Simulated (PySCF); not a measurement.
# C4H7FO2S: magnetic properties

What do calculations give for the magnetic properties of C4H7FO2S (`C/C=C/S(=O)(=O)CF`)?

Programs: PySCF 2.14.0, with routines of our own; each step states its level. All values are computed. Atoms count from 0.

## 1. The system as given

15 atoms, charge 0, multiplicity 1; geometry from: GFN2-xTB.

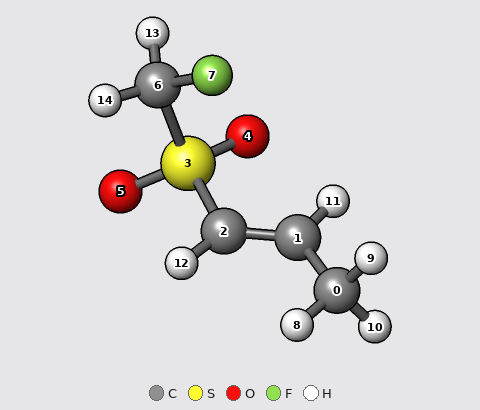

The starting geometry (carbon grey, sulfur yellow, oxygen red, fluorine green, hydrogen white).

## 2. Magnetic properties: GIAO HF/pcSseg-1

Job settings and geometry (Å):

```
{"job": {"kind": "mag", "xc": "HF", "basis": "pcSseg-1", "isotopologues": 2}, "charge": 0, "multiplicity": 1}
C      2.594910     0.317220    -0.033339
C      1.232974    -0.264963    -0.145778
C      0.249624    -0.104963     0.718441
S     -1.322931    -0.873045     0.392159
O     -1.186871    -1.832648    -0.664452
O     -1.932601    -1.293539     1.623435
C     -2.353998     0.535858    -0.234304
F     -1.579780     1.260252    -1.083524
H      2.705946     0.898895     0.877666
H      2.787344     0.956340    -0.893563
H      3.337170    -0.479183    -0.045821
H      1.032525    -0.876122    -1.016331
H      0.288461     0.456049     1.633787
H     -3.211857     0.143154    -0.779276
H     -2.645331     1.164686     0.606367
```

With the program's defaults for keys left out, this is: GIAO HF/pcSseg-1 magnetisability, rotational g tensor and spin-rotation constants, non-relativistic, gas phase.

On the command line:

```console
OMP_NUM_THREADS=1 python excited_run.py task.json out
```

The driver reads the jobs from task.json and runs them one after another.

Output:

```text
final grid: 128208 points
cycle   1  E = -801.7518252805  dE =  2.376e+00  |g| = 1.126e+00  |ddm| = 3.594e+00
cycle   2  E = -801.9015481339  dE = -1.497e-01  |g| = 8.490e-01  |ddm| = 1.503e+00
cycle   3  E = -802.0304701556  dE = -1.289e-01  |g| = 9.340e-02  |ddm| = 6.605e-01
cycle   4  E = -802.0330476310  dE = -2.577e-03  |g| = 3.018e-02  |ddm| = 1.205e-01
cycle   5  E = -802.0332903732  dE = -2.427e-04  |g| = 7.558e-03  |ddm| = 3.231e-02
cycle   6  E = -802.0333092286  dE = -1.886e-05  |g| = 2.447e-03  |ddm| = 9.191e-03
cycle   7  E = -802.0333118990  dE = -2.670e-06  |g| = 8.321e-04  |ddm| = 3.726e-03
cycle   8  E = -802.0333122822  dE = -3.832e-07  |g| = 3.745e-04  |ddm| = 1.479e-03
cycle   9  E = -802.0333123533  dE = -7.104e-08  |g| = 1.376e-04  |ddm| = 6.610e-04
cycle  10  E = -802.0333123635  dE = -1.029e-08  |g| = 3.318e-05  |ddm| = 3.008e-04
cycle  11  E = -802.0333123643  dE = -7.230e-10  |g| = 1.120e-05  |ddm| = 8.040e-05
converged SCF energy = -802.0333123643

Magnetisability tensor (1e-30 J/T^2)
    -1188.78        9.94       -1.76
        9.94    -1250.26      106.13
       -1.76      106.13    -1170.83
isotropic -1203.29   principal values   -1324.48  -1188.36  -1097.03
isotropic susceptibility -72.464 1e-6 cm^3/mol

Inertial axes            a          b          c
rot. const./GHz      2.3738     1.2897     1.0322
chi total           -71.614    -79.671    -66.107
chi diamagnetic    -575.035  -1051.071  -1247.507
chi paramagnetic    503.421    971.401   1181.400
quadrupole/D A       14.728    -11.514     -3.214
g nuclear            0.5240     0.5825     0.5591
g electronic        -0.5614    -0.5886    -0.5729
g total             -0.0374    -0.0061    -0.0138

Spin-rotation constants (kHz, H = +C I.J)
atom  isotope        aa         bb         cc
  7    19F        0.476      0.110      0.283
  8     1H       -0.237     -0.153      0.024
  9     1H       -0.207     -0.011     -0.106
 10     1H       -0.138     -0.062     -0.094
 11     1H       -0.201     -0.155      0.102
 12     1H       -0.232     -0.172      0.093
 13     1H        0.020     -0.130     -0.063
 14     1H       -0.241     -0.139      0.050
  0    13C*       0.304      0.159      0.143
  1    13C*       1.079      0.142      0.504
  2    13C*       0.794      0.243      0.387
  3    33S*       0.990      0.495      0.349
  4    17O*      -0.402     -0.166     -0.208
  6    13C*       0.618      0.277      0.247
* in the singly substituted isotopologue

Isotopologues: g along a, b, c
2H    at 8,9,10,11,12,1    -0.0358    -0.0053    -0.0125
13C   at 0                 -0.0374    -0.0060    -0.0136
```

Run time: 13 s. Hardware: 1 thread of Arm Neoverse V2, shared host; peak memory 0.76 GiB.

From this job:

```
              quantity                      value
       magnetisability           -1203·10⁻³⁰ J/T²
  molar susceptibility         -72.5·10⁻⁶ cm³/mol
rotational g (a, b, c)  -0.0374, -0.0061, -0.0138
```

## 3. Magnetic properties: GIAO mPW1PW91/3-21G

Settings changed since step 2:

```diff
@@ -1,2 +1,2 @@
-{"job": {"kind": "mag", "xc": "HF", "basis": "pcSseg-1", "isotopologues": 2}, "charge": 0, "multiplicity": 1}
+{"job": {"kind": "mag", "xc": "mPW1PW91", "basis": "3-21G", "scf": {"damp": 0.2, "aux": "def2-qzvpp-jkfit"}}, "charge": 0, "multiplicity": 1}
 C      2.594910     0.317220    -0.033339
```

With the program's defaults for keys left out, this is: GIAO mPW1PW91/3-21G magnetisability, rotational g tensor and spin-rotation constants, non-relativistic, gas phase.

Output:

```text
damping 0.20 in the first 6 cycles
final grid: 128208 points
cycle   1  E = -800.2296688444  dE =  1.681e+00  |g| = 1.257e+00  |ddm| = 4.165e+00
cycle   2  E = -800.0799072120  dE =  1.498e-01  |g| = 1.559e+00  |ddm| = 3.902e+00
cycle   3  E = -799.9856622738  dE =  9.424e-02  |g| = 1.716e+00  |ddm| = 4.225e+00
cycle   4  E = -799.3237158089  dE =  6.619e-01  |g| = 2.429e+00  |ddm| = 5.680e+00
cycle   5  E = -799.0655895755  dE =  2.581e-01  |g| = 2.677e+00  |ddm| = 6.517e+00
cycle   6  E = -786.9708496985  dE =  1.209e+01  |g| = 5.892e+00  |ddm| = 1.173e+01
cycle   7  E = -723.1646424875  dE =  6.381e+01  |g| = 1.111e+01  |ddm| = 2.405e+01
cycle   8  E = -797.2877698843  dE = -7.412e+01  |g| = 3.910e+00  |ddm| = 2.227e+01
cycle   9  E = -799.4551917710  dE = -2.167e+00  |g| = 2.227e+00  |ddm| = 5.010e+00
cycle  10  E = -800.4688970774  dE = -1.014e+00  |g| = 5.990e-01  |ddm| = 2.970e+00
cycle  11  E = -800.5360431872  dE = -6.715e-02  |g| = 3.182e-01  |ddm| = 1.164e+00
cycle  12  E = -800.5544337128  dE = -1.839e-02  |g| = 1.470e-01  |ddm| = 5.405e-01
cycle  13  E = -800.5580526030  dE = -3.619e-03  |g| = 4.484e-02  |ddm| = 2.011e-01
cycle  14  E = -800.5584730398  dE = -4.204e-04  |g| = 4.120e-03  |ddm| = 5.522e-02
cycle  15  E = -800.5584763671  dE = -3.327e-06  |g| = 2.135e-03  |ddm| = 7.843e-03
cycle  16  E = -800.5584772461  dE = -8.790e-07  |g| = 8.093e-04  |ddm| = 2.743e-03
cycle  17  E = -800.5584774207  dE = -1.745e-07  |g| = 1.702e-04  |ddm| = 1.065e-03
cycle  18  E = -800.5584774265  dE = -5.832e-09  |g| = 7.938e-05  |ddm| = 3.283e-04
cycle  19  E = -800.5584774280  dE = -1.558e-09  |g| = 2.456e-05  |ddm| = 1.343e-04
cycle  20  E = -800.5584774282  dE = -1.201e-10  |g| = 5.197e-06  |ddm| = 3.118e-05
converged SCF energy = -800.5584774282

Magnetisability tensor (1e-30 J/T^2)
    -1201.29       31.27      -27.11
       31.27    -1255.69      112.42
      -27.11      112.42    -1154.07
isotropic -1203.69   principal values   -1340.34  -1189.50  -1081.21
isotropic susceptibility -72.488 1e-6 cm^3/mol

Inertial axes            a          b          c
rot. const./GHz      2.3738     1.2897     1.0322
chi total           -71.747    -80.593    -65.123
chi diamagnetic    -573.276  -1050.211  -1246.491
chi paramagnetic    501.529    969.618   1181.367
quadrupole/D A       13.799    -10.917     -2.882
g nuclear            0.5240     0.5825     0.5591
g electronic        -0.5593    -0.5875    -0.5729
g total             -0.0353    -0.0050    -0.0138

Spin-rotation constants (kHz, H = +C I.J)
atom  isotope        aa         bb         cc
  7    19F        0.814      0.159      0.402
  8     1H       -0.260     -0.159      0.018
  9     1H       -0.233     -0.016     -0.114
 10     1H       -0.161     -0.069     -0.101
 11     1H       -0.208     -0.169      0.090
 12     1H       -0.244     -0.184      0.086
 13     1H       -0.005     -0.142     -0.069
 14     1H       -0.261     -0.149      0.048
  0    13C*       0.243      0.129      0.120
  1    13C*       0.866      0.105      0.403
  2    13C*       0.675      0.216      0.323
  3    33S*       0.864      0.424      0.304
  4    17O*      -0.326     -0.145     -0.248
  6    13C*       0.550      0.233      0.235
* in the singly substituted isotopologue
```

Wall time 13 s (1 thread of Arm Neoverse V2, shared host); peak memory 0.55 GiB.

In short:

```
              quantity                      value
       magnetisability           -1204·10⁻³⁰ J/T²
  molar susceptibility         -72.5·10⁻⁶ cm³/mol
rotational g (a, b, c)  -0.0353, -0.0050, -0.0138
```

## 4. Magnetic properties: GIAO B3LYP/ANO-RCC-VDZP

Settings changed since step 3:

```diff
@@ -1,2 +1,2 @@
-{"job": {"kind": "mag", "xc": "mPW1PW91", "basis": "3-21G", "scf": {"damp": 0.2, "aux": "def2-qzvpp-jkfit"}}, "charge": 0, "multiplicity": 1}
+{"job": {"kind": "mag", "xc": "B3LYP", "basis": "ANO-RCC-VDZP", "scf": {"guess": "1e", "max_cycle": 61}}, "charge": 0, "multiplicity": 1}
 C      2.594910     0.317220    -0.033339
```

With the program's defaults for keys left out, this is: GIAO B3LYP/ANO-RCC-VDZP magnetisability, rotational g tensor and spin-rotation constants, non-relativistic, gas phase.

Output:

```text
final grid: 128208 points
cycle   1  E = -255.5727895263  dE =  4.421e+02  |g| = 2.425e+01  |ddm| = 9.001e+01
cycle   2  E = -603.1325962787  dE = -3.476e+02  |g| = 1.137e+01  |ddm| = 1.017e+02
cycle   3  E = -562.6311687035  dE =  4.050e+01  |g| = 1.723e+01  |ddm| = 7.183e+01
cycle   4  E = -749.8263121521  dE = -1.872e+02  |g| = 9.160e+00  |ddm| = 3.952e+01
cycle   5  E = -780.6216848108  dE = -3.080e+01  |g| = 6.710e+00  |ddm| = 3.155e+01
cycle   6  E = -767.0911305307  dE =  1.353e+01  |g| = 9.491e+00  |ddm| = 1.715e+01
cycle   7  E = -803.8941929129  dE = -3.680e+01  |g| = 2.164e+00  |ddm| = 1.225e+01
cycle   8  E = -802.9787303194  dE =  9.155e-01  |g| = 3.081e+00  |ddm| = 3.659e+00
cycle   9  E = -804.8581591587  dE = -1.879e+00  |g| = 4.926e-01  |ddm| = 2.555e+00
cycle  10  E = -804.8663152039  dE = -8.156e-03  |g| = 5.236e-01  |ddm| = 8.228e-01
cycle  11  E = -804.9137752641  dE = -4.746e-02  |g| = 2.983e-01  |ddm| = 5.800e-01
cycle  12  E = -804.9274966767  dE = -1.372e-02  |g| = 1.535e-01  |ddm| = 2.799e-01
cycle  13  E = -804.9312692866  dE = -3.773e-03  |g| = 7.714e-02  |ddm| = 1.712e-01
cycle  14  E = -804.9323315133  dE = -1.062e-03  |g| = 2.069e-02  |ddm| = 6.711e-02
cycle  15  E = -804.9324187765  dE = -8.726e-05  |g| = 7.416e-03  |ddm| = 2.430e-02
cycle  16  E = -804.9324305485  dE = -1.177e-05  |g| = 2.380e-03  |ddm| = 8.264e-03
cycle  17  E = -804.9324318708  dE = -1.322e-06  |g| = 5.225e-04  |ddm| = 2.517e-03
cycle  18  E = -804.9324319268  dE = -5.595e-08  |g| = 1.859e-04  |ddm| = 5.666e-04
cycle  19  E = -804.9324319334  dE = -6.628e-09  |g| = 9.810e-05  |ddm| = 2.758e-04
cycle  20  E = -804.9324319347  dE = -1.300e-09  |g| = 7.535e-05  |ddm| = 1.531e-04
cycle  21  E = -804.9324319359  dE = -1.230e-09  |g| = 5.595e-06  |ddm| = 7.113e-05
cycle  22  E = -804.9324319359  dE = -7.958e-12  |g| = 2.164e-06  |ddm| = 7.260e-06
converged SCF energy = -804.9324319359

Magnetisability tensor (1e-30 J/T^2)
    -1117.11        6.17      -18.57
        6.17    -1184.28      108.23
      -18.57      108.23    -1082.97
isotropic -1128.12   principal values   -1254.80  -1116.90  -1012.65
isotropic susceptibility -67.937 1e-6 cm^3/mol

Inertial axes            a          b          c
rot. const./GHz      2.3738     1.2897     1.0322
chi total           -67.252    -75.524    -61.034
chi diamagnetic    -572.143  -1049.695  -1245.635
chi paramagnetic    504.892    974.171   1184.601
quadrupole/D A       13.293    -10.376     -2.917
g nuclear            0.5240     0.5825     0.5591
g electronic        -0.5631    -0.5902    -0.5745
g total             -0.0391    -0.0078    -0.0154

Spin-rotation constants (kHz, H = +C I.J)
atom  isotope        aa         bb         cc
  7    19F        0.873      0.262      0.516
  8     1H       -0.239     -0.155      0.029
  9     1H       -0.208     -0.004     -0.106
 10     1H       -0.136     -0.059     -0.093
 11     1H       -0.189     -0.158      0.108
 12     1H       -0.223     -0.171      0.105
 13     1H        0.032     -0.132     -0.064
 14     1H       -0.239     -0.138      0.060
  0    13C*       0.331      0.175      0.154
  1    13C*       1.062      0.164      0.495
  2    13C*       0.815      0.274      0.399
  3    33S*       0.989      0.495      0.342
  4    17O*      -0.488     -0.207     -0.252
  6    13C*       0.681      0.304      0.287
* in the singly substituted isotopologue
```

Run time: 55 s. Hardware: 1 thread of Arm Neoverse V2, shared host; peak memory 0.75 GiB.

Despite a poor start guess, the SCF converged in 22 cycles.

Key values:

```
              quantity                      value
       magnetisability           -1128·10⁻³⁰ J/T²
  molar susceptibility         -67.9·10⁻⁶ cm³/mol
rotational g (a, b, c)  -0.0391, -0.0078, -0.0154
```

## 5. Magnetic properties side by side

```
                  level  ξ (10⁻³⁰ J/T²)     g(a)     g(b)  gap (eV)  functions  time
       GIAO HF/pcSseg-1           -1203  -0.0374  -0.0061     14.05        178  13 s
    GIAO mPW1PW91/3-21G           -1204  -0.0353  -0.0050      6.97         90  13 s
GIAO B3LYP/ANO-RCC-VDZP           -1128  -0.0391  -0.0078      6.82        151  55 s
```

## 6. Summary of results

```
                                         quantity                      value
       magnetisability (step 2, GIAO HF/pcSseg-1)           -1203·10⁻³⁰ J/T²
  molar susceptibility (step 2, GIAO HF/pcSseg-1)         -72.5·10⁻⁶ cm³/mol
rotational g (a, b, c) (step 2, GIAO HF/pcSseg-1)  -0.0374, -0.0061, -0.0138
                  magnetisability over the levels  -1204 to -1128·10⁻³⁰ J/T²
```

The magnetisability spreads by 6.4 % over 3 levels, from GIAO mPW1PW91/3-21G (13 s) to GIAO B3LYP/ANO-RCC-VDZP (55 s); the runs took 13 s to 55 s. Vibrational averaging and real surroundings are missing from these values.
